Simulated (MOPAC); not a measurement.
CH3F2NSi: frequency calculation (part 1 of 2)

The run: frequency calculation of CH3F2NSi. Method and program: PM7, closed shell, dispersion built in (MOPAC 23.2.5).

The geometry was optimised with PM7.

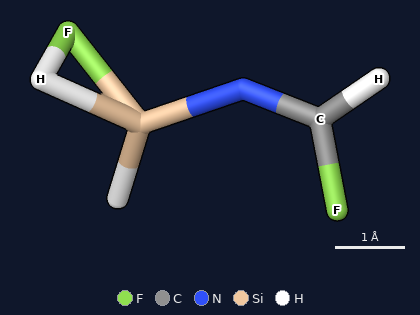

**Figure 1.** The structure (stick view, seen at a tilt).

Input (ch3f2nsi.mop)
```
PM7 FORCE AUX(PRECISION=6) T=10M THREADS=1
CH3F2NSi

F     -1.181985 1     1.973369 1     0.490797 1
C     -1.238040 1     0.779274 1     1.108247 1
N     -0.587005 1    -0.197993 1     0.668639 1
Si     0.442552 1    -0.654310 1    -0.606057 1
F      0.941190 1    -2.284454 1    -0.425851 1
H     -1.891805 1     0.800290 1     1.995700 1
H      1.837896 1    -1.563118 1    -0.262602 1
H      0.488588 1    -0.247018 1    -1.986433 1
```

Run on 1 thread of Arm Neoverse N1, 16 GiB of memory available, shared host.

Command:
```bash
mopac ch3f2nsi.mop
```

Output
```
MOPAC v23.2.5
PM7 CALCULATION RESULTS

 *  PM7        - The PM7 Hamiltonian to be used
 *  FORCE      - FORCE CALCULATION SPECIFIED
 *  THREADS=1  - MULTI-THREADING NOT USED
 *  AUX        - OUTPUT AUXILIARY INFORMATION
PM7 FORCE AUX(PRECISION=6) T=10M THREADS=1
 CH3F2NSi

   ATOM   CHEMICAL          X               Y               Z
  NUMBER   SYMBOL      (ANGSTROMS)     (ANGSTROMS)     (ANGSTROMS)

     1       F         -1.18198500  *   1.97336900  *   0.49079700  *
     2       C         -1.23804000  *   0.77927400  *   1.10824700  *
     3       N         -0.58700500  *  -0.19799300  *   0.66863900  *
     4      Si          0.44255200  *  -0.65431000  *  -0.60605700  *
     5       F          0.94119000  *  -2.28445400  *  -0.42585100  *
     6       H         -1.89180500  *   0.80029000  *   1.99570000  *
     7       H          1.83789600  *  -1.56311800  *  -0.26260200  *
     8       H          0.48858800  *  -0.24701800  *  -1.98643300  *

          CARTESIAN COORDINATES

    NO.       ATOM           X           Y           Z

     1         F         -1.1820      1.9734      0.4908
     2         C         -1.2380      0.7793      1.1082
     3         N         -0.5870     -0.1980      0.6686
     4        Si          0.4426     -0.6543     -0.6061
     5         F          0.9412     -2.2845     -0.4259
     6         H         -1.8918      0.8003      1.9957
     7         H          1.8379     -1.5631     -0.2626
     8         H          0.4886     -0.2470     -1.9864

           Empirical Formula: C H3 N F2 Si  =     8 atoms

      MOLECULAR POINT GROUP   :   C1

      RHF CALCULATION, NO. OF DOUBLY OCCUPIED LEVELS = 15

          HEAT OF FORMATION =     -68.177270 KCALS/MOLE

          CARTESIAN COORDINATE DERIVATIVES

   NUMBER  ATOM         X            Y            Z

     1       F      0.007373    -0.028020     0.008776
     2       C     -0.021874     0.045117     0.019597
     3       N      0.030089    -0.023706    -0.001185
     4      Si     -0.035459    -0.007847    -0.014666
     5       F      0.005204     0.002602     0.012463
     6       H     -0.004923     0.001044    -0.019044
     7       H      0.011744     0.005772     0.002402
     8       H      0.007845     0.005040    -0.008343

 DIPOLE           X         Y         Z       TOTAL
 POINT-CHG.     0.597     1.130     1.794     2.203
 HYBRID         0.776    -0.826    -1.023     1.527
 SUM            1.373     0.303     0.771     1.604

          GRADIENT NORM =   0.08791

          MOLECULAR WEIGHT =   95.12

          ROTATIONAL CONSTANTS IN CM(-1)

          A =    0.54722116   B =    0.05871076   C =    0.05350785

           PRINCIPAL MOMENTS OF INERTIA IN UNITS OF 10**(-40)*GRAM-CM**2

          A =       51.1544   B =      476.7908   C =      523.1523

          ORIENTATION OF MOLECULE IN FORCE CALCULATION

    NO.       ATOM         X         Y         Z

     1          F      -1.6900   -1.7562    0.0077
     2          C      -0.3446   -1.7562    0.0077
     3          N       0.2939   -0.6770    0.0077
     4         Si       0.0710    1.0085   -0.0414
     5          F       1.5797    1.8196    0.0257
     6          H       0.0713   -2.7772    0.0137
     7          H       0.9771    1.9973    1.0036
     8          H      -0.9259    1.8195   -0.6910

    FIRST DERIVATIVES WILL BE USED IN THE CALCULATION OF SECOND DERIVATIVES

          ESTIMATED TIME TO COMPLETE CALCULATION =        0.38 SECONDS

    FOR POINT-GROUP C1   THERE ARE   1 UNIQUE SYMMETRY FUNCTIONS.

 STEP:   1 TIME =     0.01 SECS, INTEGRAL =      0.01 TIME LEFT:    599.98
 STEP:   2 TIME =     0.01 SECS, INTEGRAL =      0.02 TIME LEFT:    599.98
 STEP:   3 TIME =     0.02 SECS, INTEGRAL =      0.03 TIME LEFT:    599.96
 STEP:   4 TIME =     0.01 SECS, INTEGRAL =      0.04 TIME LEFT:    599.95
 STEP:   5 TIME =     0.01 SECS, INTEGRAL =      0.05 TIME LEFT:    599.95
 STEP:   6 TIME =     0.01 SECS, INTEGRAL =      0.05 TIME LEFT:    599.94
 STEP:   7 TIME =     0.01 SECS, INTEGRAL =      0.06 TIME LEFT:    599.93
 STEP:   8 TIME =     0.01 SECS, INTEGRAL =      0.07 TIME LEFT:    599.92
 STEP:   9 TIME =     0.01 SECS, INTEGRAL =      0.08 TIME LEFT:    599.91
 STEP:  10 TIME =     0.02 SECS, INTEGRAL =      0.09 TIME LEFT:    599.90
 STEP:  11 TIME =     0.01 SECS, INTEGRAL =      0.10 TIME LEFT:    599.89
 STEP:  12 TIME =     0.02 SECS, INTEGRAL =      0.12 TIME LEFT:    599.88
 STEP:  13 TIME =     0.01 SECS, INTEGRAL =      0.12 TIME LEFT:    599.87
 STEP:  14 TIME =     0.01 SECS, INTEGRAL =      0.13 TIME LEFT:    599.86
 STEP:  15 TIME =     0.02 SECS, INTEGRAL =      0.15 TIME LEFT:    599.84
 STEP:  16 TIME =     0.01 SECS, INTEGRAL =      0.16 TIME LEFT:    599.84
 STEP:  17 TIME =     0.01 SECS, INTEGRAL =      0.16 TIME LEFT:    599.83
 STEP:  18 TIME =     0.01 SECS, INTEGRAL =      0.17 TIME LEFT:    599.82
 STEP:  19 TIME =     0.02 SECS, INTEGRAL =      0.19 TIME LEFT:    599.80
 STEP:  20 TIME =     0.01 SECS, INTEGRAL =      0.20 TIME LEFT:    599.80
 STEP:  21 TIME =     0.01 SECS, INTEGRAL =      0.20 TIME LEFT:    599.79
 STEP:  22 TIME =     0.02 SECS, INTEGRAL =      0.22 TIME LEFT:    599.77
 STEP:  23 TIME =     0.01 SECS, INTEGRAL =      0.23 TIME LEFT:    599.77
 STEP:  24 TIME =     0.01 SECS, INTEGRAL =      0.23 TIME LEFT:    599.76

(To convert to Hartree/Bohr^2, multiply by (10^(-21) x N x a0^2)/(4.184 x 627.51) =  0.0642)

           FORCE MATRIX IN MILLIDYNES/ANGSTROM

                  F  1       C  2       N  3      Si  4       F  5       H  6
 ------------------------------------------------------------------------------
     F    1   8.269563
     C    2   6.483120  17.999930
     N    3   1.812396  12.237480  17.227166
    Si    4   0.132377   0.888502   3.653204   7.553609
     F    5   0.056798   0.070143   0.348217   4.376386   3.813793
     H    6   0.810921   3.155871   0.877965   0.123570   0.033881   4.119812
     H    7   0.026331   0.053456   0.260260   2.930804   1.722479   0.032279
     H    8   0.020365   0.042779   0.217914   3.060672   0.278400   0.012086

                  H  7       H  8
 ------------------------------
     H    7   2.546113
     H    8   0.252274   3.221027

          HEAT OF FORMATION =     -68.177270 KCALS/MOLE

          ZERO POINT ENERGY      23.666 KCAL/MOL

         NOTE: SYSTEM IS NOT A GROUND STATE, THEREFORE ZERO POINT
         ENERGY IS NOT MEANINGFULL. ZERO POINT ENERGY PRINTED
         DOES NOT INCLUDE THE  1 IMAGINARY FREQUENCIES

           NORMAL COORDINATE ANALYSIS (Total motion = 1 Angstrom)

   Root No.       1         2         3         4         5         6         7         8

                 1 A       2 A       3 A       4 A       5 A       6 A       7 A       8 A

               -1672.8      73.3     100.4     182.3     293.8     363.7     493.2     560.4

           1    0.0002   -0.0012   -0.0074   -0.0663    0.0067    0.0099    0.0074   -0.0683
           2   -0.0000   -0.0028    0.1610   -0.0825    0.0087    0.0118    0.0057   -0.0810
           3   -0.0003    0.1337    0.0024    0.0013    0.0230   -0.0181    0.0091   -0.0013
           4    0.0015   -0.0011   -0.0063   -0.0654    0.0068    0.0102    0.0063   -0.0578
           5   -0.0000   -0.0014   -0.0196   -0.0394    0.0018   -0.0027    0.0058    0.1072
           6    0.0007   -0.0319   -0.0057   -0.0126   -0.0746    0.0504   -0.0293    0.0031
           7    0.0003   -0.0043    0.1288   -0.0709    0.0006   -0.0023   -0.0136    0.1547
           8    0.0028   -0.0001   -0.0942   -0.0370    0.0051    0.0030    0.0154   -0.0051
           9    0.0057   -0.1478   -0.0061   -0.0001    0.0632   -0.0693    0.0698   -0.0064
          10   -0.0225    0.0075    0.0104    0.1034   -0.0074   -0.0021    0.0223    0.0020
          11   -0.0217    0.0016   -0.0922   -0.0254   -0.0019   -0.0050   -0.0079    0.0254
          12   -0.0193   -0.0976    0.0025    0.0109    0.0054    0.0200   -0.0551   -0.0045
          13   -0.0041   -0.0025   -0.0823    0.0105    0.0035   -0.0017   -0.0183    0.0052
          14    0.0151    0.0006    0.0708    0.1596   -0.0245   -0.0302   -0.0180   -0.0191
          15    0.0383    0.1500    0.0010   -0.0065   -0.0005   -0.0005    0.0149    0.0089
          16   -0.0031    0.0009   -0.1360   -0.0481    0.0056    0.0065    0.0151   -0.0602
          17    0.0027   -0.0007   -0.0712   -0.0346    0.0008   -0.0020    0.0106    0.0862
          18   -0.0056   -0.0599   -0.0116   -0.0321   -0.2294    0.1610   -0.0848    0.0089
          19    0.6810   -0.1552   -0.0889   -0.1049   -0.1497   -0.1964   -0.1147   -0.0220
          20    0.2065   -0.0108    0.0063    0.2598    0.3079    0.3483   -0.0246    0.1131
          21   -0.3498    0.0577    0.0024   -0.0847   -0.1609   -0.1683    0.0269   -0.0466
          22    0.0018    0.0891   -0.0881    0.0889    0.0676    0.0051   -0.2017   -0.2439
          23    0.0709    0.0267   -0.1921    0.0118   -0.0507    0.1296    0.1817   -0.2257
          24    0.0889   -0.1913    0.0287    0.0632   -0.1750    0.1644    0.5203    0.0718

   Root No.       9        10        11        12        13        14        15        16

                 9 A      10 A      11 A      12 A      13 A      14 A      15 A      16 A

                 661.2     699.6     787.5     911.7    1244.6    1294.6    1913.4    1934.9

           1   -0.0155    0.0174   -0.0049    0.0001   -0.0951   -0.1244   -0.0050    0.0051
           2   -0.0197    0.0073    0.0113    0.0001    0.0207   -0.0095   -0.0001    0.0001
           3    0.0028   -0.0026   -0.0006    0.0247   -0.0000   -0.0001   -0.0001   -0.0002
           4   -0.0116    0.0075    0.0084    0.0002    0.0621    0.2185    0.0732   -0.0674
           5    0.0450    0.0516   -0.1277   -0.0017   -0.0529   -0.0323    0.1098   -0.0986
           6   -0.0054    0.0069    0.0028   -0.1474   -0.0004    0.0005   -0.0001    0.0007
           7    0.0483   -0.0652    0.0133   -0.0002    0.0204    0.0105   -0.0529    0.0489
           8    0.0102    0.0756   -0.1070   -0.0004   -0.0022    0.0851   -0.1091    0.1044
           9    0.0092   -0.0219    0.0033    0.0285    0.0003   -0.0013    0.0011   -0.0006
          10    0.0317    0.0734    0.0449    0.0002    0.0006    0.0015   -0.0142   -0.0125
          11   -0.0073   -0.0234    0.1303    0.0014    0.0013   -0.0115   -0.0088   -0.0192
          12    0.0063    0.0108   -0.0051    0.0055   -0.0001    0.0008   -0.0112   -0.0112
          13   -0.0848   -0.0844   -0.0738   -0.0006   -0.0005    0.0008    0.0125    0.0123
          14   -0.0275   -0.0478   -0.0399   -0.0007   -0.0003   -0.0003    0.0016    0.0002
          15   -0.0144    0.0002    0.0026    0.0000    0.0000   -0.0005   -0.0097   -0.0109
          16   -0.0112    0.0740   -0.0988   -0.0047    0.7563   -0.4489   -0.0063    0.0066
          17    0.0394    0.0811   -0.1639    0.0015    0.2378   -0.2593    0.0912   -0.0816
          18   -0.0126    0.0162   -0.0122    0.7573    0.0018   -0.0004   -0.0007   -0.0005
          19    0.0564    0.1134    0.1546    0.0087    0.0025   -0.0097    0.1350    0.1353
          20   -0.0519    0.0459    0.1398    0.0126    0.0026   -0.0143    0.3152    0.3317
          21    0.0660    0.0262    0.0491   -0.0030    0.0006    0.0029    0.4816    0.5174
          22    0.4288   -0.1510   -0.1083   -0.0005    0.0017   -0.0032   -0.0095    0.0015
          23    0.4281   -0.3791   -0.0597   -0.0150    0.0015   -0.0196    0.0209    0.0046
          24   -0.0725   -0.0768   -0.0097   -0.0129    0.0002   -0.0030    0.0015    0.0051

   Root No.      17        18

                17 A      18 A

                2364.2    2675.7

           1   -0.0001    0.0031
           2    0.0000   -0.0019
           3   -0.0001    0.0000
           4    0.0010    0.0183
           5    0.0006   -0.0695
           6    0.0001    0.0003
           7   -0.0012    0.0042
           8   -0.0021    0.0009
           9   -0.0002    0.0000
          10   -0.0227   -0.0000
          11    0.0193    0.0002
          12   -0.0148    0.0001
          13   -0.0001    0.0002
          14    0.0002    0.0000
          15   -0.0009   -0.0002
          16   -0.0007   -0.3364
          17   -0.0015    0.8496
          18    0.0000   -0.0049
          19   -0.0159   -0.0037
          20    0.0040   -0.0008
          21    0.0058    0.0018
          22    0.6589    0.0013
          23   -0.5223   -0.0011
          24    0.4270   -0.0002

           MASS-WEIGHTED COORDINATE ANALYSIS (NORMAL COORDINATES)

   Root No.       1         2         3         4         5         6         7         8

                 1 A       2 A       3 A       4 A       5 A       6 A       7 A       8 A

               -1672.8      73.3     100.4     182.3     293.8     363.7     493.2     560.4

           1    0.0013   -0.0044   -0.0274   -0.2548    0.0473    0.0686    0.0424   -0.3142
           2   -0.0002   -0.0101    0.5930   -0.3170    0.0610    0.0816    0.0329   -0.3724
           3   -0.0014    0.4869    0.0089    0.0049    0.1615   -0.1245    0.0521   -0.0060
           4    0.0060   -0.0032   -0.0183   -0.1999    0.0379    0.0561    0.0287   -0.2111
           5   -0.0000   -0.0042   -0.0575   -0.1205    0.0102   -0.0149    0.0264    0.3918
           6    0.0028   -0.0924   -0.0168   -0.0384   -0.4162    0.2764   -0.1336    0.0113
           7    0.0011   -0.0135    0.4074   -0.2341    0.0035   -0.0138   -0.0672    0.6108
           8    0.0125   -0.0005   -0.2979   -0.1220    0.0307    0.0175    0.0757   -0.0203
           9    0.0252   -0.4621   -0.0194   -0.0002    0.3809   -0.4105    0.3444   -0.0252
          10   -0.1410    0.0330    0.0465    0.4832   -0.0628   -0.0179    0.1558    0.0111
          11   -0.1355    0.0072   -0.4131   -0.1186   -0.0161   -0.0418   -0.0549    0.1419
          12   -0.1206   -0.4324    0.0113    0.0508    0.0465    0.1673   -0.3851   -0.0252
          13   -0.0212   -0.0090   -0.3032    0.0403    0.0245   -0.0119   -0.1052    0.0237
          14    0.0778    0.0021    0.2610    0.6135   -0.1720   -0.2081   -0.1033   -0.0877
          15    0.1969    0.5464    0.0036   -0.0250   -0.0037   -0.0038    0.0857    0.0409
          16   -0.0036    0.0008   -0.1154   -0.0425    0.0090    0.0104    0.0199   -0.0638
          17    0.0032   -0.0006   -0.0604   -0.0306    0.0012   -0.0032    0.0140    0.0913
          18   -0.0067   -0.0502   -0.0098   -0.0285   -0.3709    0.2558   -0.1122    0.0094
          19    0.8070   -0.1302   -0.0754   -0.0929   -0.2421   -0.3119   -0.1517   -0.0233
          20    0.2447   -0.0091    0.0053    0.2300    0.4979    0.5531   -0.0326    0.1197
          21   -0.4145    0.0484    0.0021   -0.0750   -0.2601   -0.2673    0.0356   -0.0493
          22    0.0022    0.0748   -0.0747    0.0787    0.1094    0.0081   -0.2669   -0.2583
          23    0.0840    0.0224   -0.1630    0.0105   -0.0820    0.2058    0.2404   -0.2390
          24    0.1053   -0.1604    0.0243    0.0560   -0.2830    0.2611    0.6884    0.0761

   Root No.       9        10        11        12        13        14        15        16

                 9 A      10 A      11 A      12 A      13 A      14 A      15 A      16 A

                 661.2     699.6     787.5     911.7    1244.6    1294.6    1913.4    1934.9
```

The MOPAC run behind this (8 atoms in its input) needed 0.3 s of wall time on one thread of Arm Neoverse N1. The machine was shared with other jobs, which can slow a run.
